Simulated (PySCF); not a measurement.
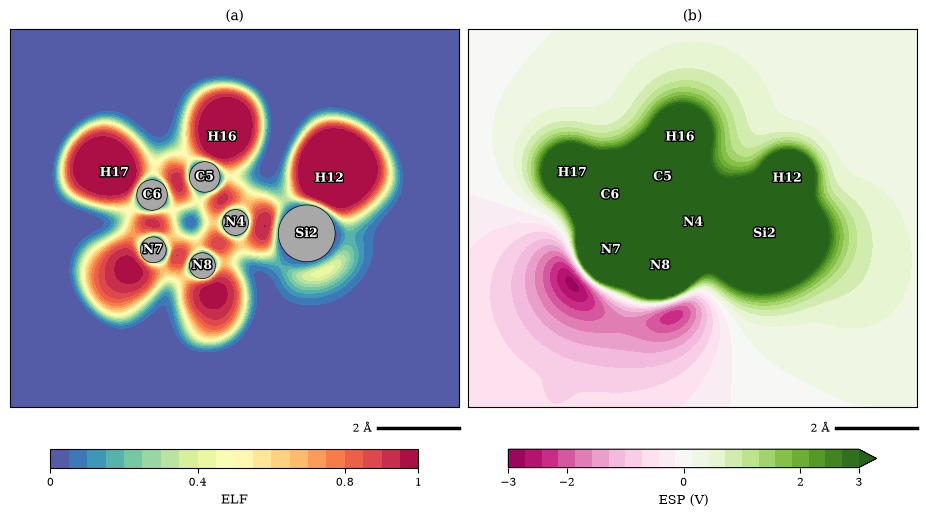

The picture shows: C4H9N3Si. (a) electron localisation function; (b) electrostatic potential on the plane of atoms C5, N4 and N8. Grey discs cover the atomic cores in the ELF map.

Geometry: GFN2-xTB.

Level of theory: PBE0/def2-SVPD, SCF density, gas phase in PySCF 2.14.0.

```yaml
atoms:
  - { symbol: C, position_ang: [-1.5192, 1.4740, 0.8009] }
  - { symbol: Si, position_ang: [-0.8873, 0.2079, -0.4562] }
  - { symbol: C, position_ang: [-1.6787, -1.4991, -0.2378] }
  - { symbol: N, position_ang: [0.8432, 0.0052, -0.1176] }
  - { symbol: C, position_ang: [1.9515, 0.1552, -0.8791] }
  - { symbol: C, position_ang: [3.0011, -0.1432, -0.0473] }
  - { symbol: N, position_ang: [2.4890, -0.4562, 1.1614] }
  - { symbol: N, position_ang: [1.2200, -0.3672, 1.1135] }
  - { symbol: H, position_ang: [-2.5915, 1.6159, 0.7136] }
  - { symbol: H, position_ang: [-1.3044, 1.1411, 1.8129] }
  - { symbol: H, position_ang: [-1.0442, 2.4418, 0.6665] }
  - { symbol: H, position_ang: [-0.9192, 0.6981, -1.8413] }
  - { symbol: H, position_ang: [-1.3253, -2.2071, -0.9824] }
  - { symbol: H, position_ang: [-2.7596, -1.4460, -0.3191] }
  - { symbol: H, position_ang: [-1.4359, -1.9038, 0.7414] }
  - { symbol: H, position_ang: [1.8987, 0.4479, -1.9059] }
  - { symbol: H, position_ang: [4.0548, -0.1525, -0.2334] }
```

> Read the bonding off the picture.

The section cuts through Si, N, C and H sites.
N–N (1.27 Å): the ELF peaks at about 0.90 between the atoms: localised, covalent bonding.
C–N (1.35 Å): the ELF peaks at about 0.90 between the atoms, as expected for localised, covalent bonding.
C–C (1.37 Å): the ELF peaks at about 0.95 between the atoms: localised, covalent bonding.
Si–N (1.77 Å): the ELF peaks at about 0.95 between the atoms, as expected for a polar covalent bond.
C–H (1.07 Å): the ELF climbs to about 1 towards the hydrogen, as it does in any bond to H (an ordinary covalent bond to hydrogen).
The ELF also peaks beside N8 and N7, away from the bonds: lone-pair regions.
Outside the dense part of the molecule the potential is most negative (−2.8 V) near N7.

Run time: the TDDFT PBE0/def2-SVPD run behind this (17 atoms in its input) took 2.4 min on one thread (processor not recorded).
